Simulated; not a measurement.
**Run report: AlGa3Sb4, single-point calculation**

AlGa3Sb4 (P-4m2, 8 atoms in the cell), computed with DFT, PBE, plane waves, PAW.

The structure was made by a generator, so it may or may not be a known phase. The run did not end well. Figures and captions count atoms from 1; the log counts them from 0 in places.

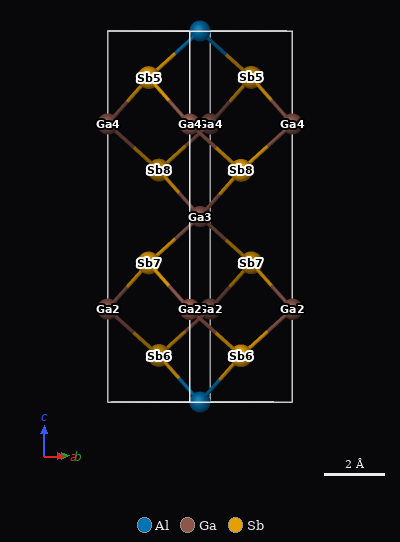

**Figure 1.** The structure as given in the input (ball-and-stick view of the cell of the calculation, seen at an oblique angle; atoms are numbered from 1 in the order of the input). An atom can appear more than once, as a periodic image.

### What the run reported

| quantity | value |
| --- | --- |
| outcome | stopped at the time limit |
| space group (tolerance 0.01 Å) | P-4m2 (115) |
| hardware | 1 thread of Intel Xeon @ 2.50GHz (Skylake/Cascade Lake), 32 GiB of memory available, shared host |
| wall time | 5.7 min |
| peak memory | 2.3 GiB |

### Diagnosis

Settings chosen away from the usual ones: hamiltonian.pseudopotentials set to {"kind": "paw", "source": "dft"}; scf.occupations.width set to 0.01 (from 0.1); basis.ecutwfc removed. The run was cut off by its time limit, so the output is incomplete.

### The input
```yaml
crystal:
  lattice:
    - [4.3982215654, 0.0, 0.0]
    - [0.0, 4.3982215654, 0.0]
    - [0.0, 0.0, 12.4207430979]
  atoms:
    - { symbol: Al, position: [0.5, 0.5, 0.0] }
    - { symbol: Ga, position: [0.0, 0.0, 0.2504268729] }
    - { symbol: Ga, position: [0.5, 0.5, 0.5] }
    - { symbol: Ga, position: [0.0, 0.0, 0.7495731271] }
    - { symbol: Sb, position: [0.5, 0.0, 0.8747998058] }
    - { symbol: Sb, position: [0.0, 0.5, 0.1252001942] }
    - { symbol: Sb, position: [0.5, 0.0, 0.3751863721] }
    - { symbol: Sb, position: [0.0, 0.5, 0.6248136279] }
kpoints:
  mp_grid: { grid: [8, 8, 4] }
hamiltonian:
  xc: pbe
  pseudopotentials: { kind: paw, source: dft }
scf:
  occupations: { method: gaussian, width: 0.01 }
output:
  forces: true
  eigenvalues: true
  stress: true
```

Command:
```bash
dft run input.yaml --threads 1 --pin off --max-ram 2560MiB --backend cpu --events-out ev --progress --plain --runs-dir out
```

### What the program printed
```
Engine: dft, x86_64-unknown-linux-gnu
Pseudopotentials: kind: paw
Pseudopotential: Al, paw, valence charge 11, recommended cutoff 900 eV (normal), Al.paw
Pseudopotential: Ga, paw, valence charge 21, recommended cutoff 1020 eV (normal), Ga.paw
Pseudopotential: Sb, paw, valence charge 21, recommended cutoff 460 eV (normal), Sb.paw
Functional definition: PBE
  parameter kappa = 0.804
  parameter beta = 0.06672455060314922
  exchange = pbe_x(kappa = kappa, mu = beta*pi^2/3)
  correlation = pbe_c(beta = beta)
Crystal: 8 atoms, lattice volume = 240.271 Å³
Basis set: ecut = 1020 eV, 17893 PW (Γ), exchange–correlation on 108×108×300 points (8 copies of the dense FFT grid, shifted against one another)
Bands: 95, of which v1, the nominal top of the filled ones, is band 79 counted from 1 (78 counted from 0)
Symmetry: 8 space group operations
Space group: P-4m2 (ITA 115), of the structure as read, at distance tolerance 6.2e-5 Å
k-points: 45 of 256 (time reversal used)
Non-local potential: Al, projectors of the file, l = 0: 2, l = 1: 2, l = 2: 1
Non-local potential: Ga, projectors of the file, l = 0: 3, l = 1: 3, l = 2: 3, l = 3: 2
Non-local potential: Sb, projectors of the file, l = 0: 2, l = 1: 4, l = 2: 3, l = 3: 2
PAW form: soft (Blöchl's): semilocal exchange-correlation on the pseudo side does not see the compensation charge
PAW one-centre angular grid: Al, 110 points (default); XC on 64 Gauss nodes
PAW one-centre angular grid: Ga, 590 points (default); XC on 64 Gauss nodes
PAW one-centre angular grid: Sb, 590 points (default); XC on 64 Gauss nodes
Initial density: superposition of atomic densities (chi_scale 0.1, normalization cell, long waves kept (reshape's long-wave potential 0.15 eV rms))
Initial wavefunctions: pseudopotential atomic-orbital guess
Functional: x = pbe(κ = 0.804, μ = 0.2195149727645171), c = pbe(β = 0.06672455060314922)
SCF iter   1: F=—  HF=-64709.163803 eV  |F-HF|=—  |Δ(HF+E_count)|=         —  Δρ=3.51e-2  dr2=2.95e0  ethr=3.10e-3  ⟨swp⟩=7.2  Hψ=16734  notcnv=0  defer=103
preconditioner: auto → LDOS  [metal: Δε(μ)=0.000 eV  Ē_g=13.970 eV  σ=0.010 eV  W_gap=0.01  n_scr=74 (ndim 8)  ℏωp=18.9 eV  f_vac=0.096  D(μ)=0.88/eV (n_scr^D=2)  β→1.0]
SCF iter   2: F=—  HF=-64709.394505 eV  |F-HF|=—  |Δ(HF+E_count)|=   2.31e-1  Δρ=4.03e-2  dr2=2.92e0  ethr=1.87e-3  ⟨swp⟩=3.6  Hψ=9077  notcnv=0  defer=460
preconditioner: auto → Resta (q_TF=auto, 2.544 Å⁻¹)  ε∞=3.1  [insulator: Δε(μ)=0.157 eV  Ē_g=13.066 eV  σ=0.010 eV  W_gap=1.00  n_scr=74 (ndim 8)  ℏωp=18.9 eV  f_vac=0.179  D(μ)=0.00/eV (n_scr^D=0)  ε∞_Penn≈3.1  β→0.5]
SCF iter   3: F=—  HF=-64708.518831 eV  |F-HF|=—  |Δ(HF+E_count)|=   8.76e-1  Δρ=8.30e-3  dr2=1.17e-1  ethr=1.85e-3  ⟨swp⟩=4.1  Hψ=8165  notcnv=0  defer=460
SCF iter   4: F=—  HF=-64708.513037 eV  |F-HF|=—  |Δ(HF+E_count)|=   5.79e-3  Δρ=2.22e-3  dr2=9.26e-3  ethr=7.43e-5  ⟨swp⟩=3.0  Hψ=6299  notcnv=0  defer=325
automatic band count: iteration 4 solves 92 bands in place of 95: the levels show a gap, and the empty bands left out lie too high to hold charge; the band table lists the bands solved (type scf.n_extra_bands for more)
SCF iter   5: F=—  HF=-64708.513770 eV  |F-HF|=—  |Δ(HF+E_count)|=   7.33e-4  Δρ=6.10e-4  dr2=1.45e-3  ethr=5.86e-6  ⟨swp⟩=3.0  Hψ=6455  notcnv=0  defer=325
SCF iter   6: F=—  HF=-64708.514107 eV  |F-HF|=—  |Δ(HF+E_count)|=   3.37e-4  Δρ=2.56e-4  dr2=2.52e-4  ethr=9.21e-7  ⟨swp⟩=2.0  Hψ=4554  notcnv=0  defer=325
SCF iter   7: F=—  HF=-64708.514337 eV  |F-HF|=—  |Δ(HF+E_count)|=   2.30e-4  Δρ=8.93e-5  dr2=2.62e-5  ethr=1.59e-7  ⟨swp⟩=2.0  Hψ=4875  notcnv=0  defer=325
SCF iter   8: F=—  HF=-64708.514345 eV  |F-HF|=—  |Δ(HF+E_count)|=   8.10e-6  Δρ=5.52e-5  dr2=3.61e-6  ethr=1.66e-8  ⟨swp⟩=2.1  Hψ=6000  notcnv=0  defer=325
SCF iter   9: F=—  HF=-64708.514350 eV  |F-HF|=—  |Δ(HF+E_count)|=   4.55e-6  Δρ=3.36e-5  dr2=9.94e-7  ethr=2.28e-9  ⟨swp⟩=2.0  Hψ=7280  notcnv=0  defer=325
```

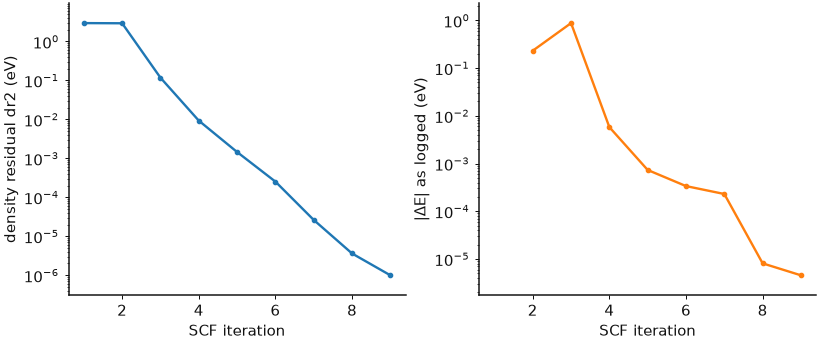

**Figure 2.** Convergence of the self-consistent field: density residual dr2 and size of the energy change against the SCF iteration. The run ended after 9 iterations.
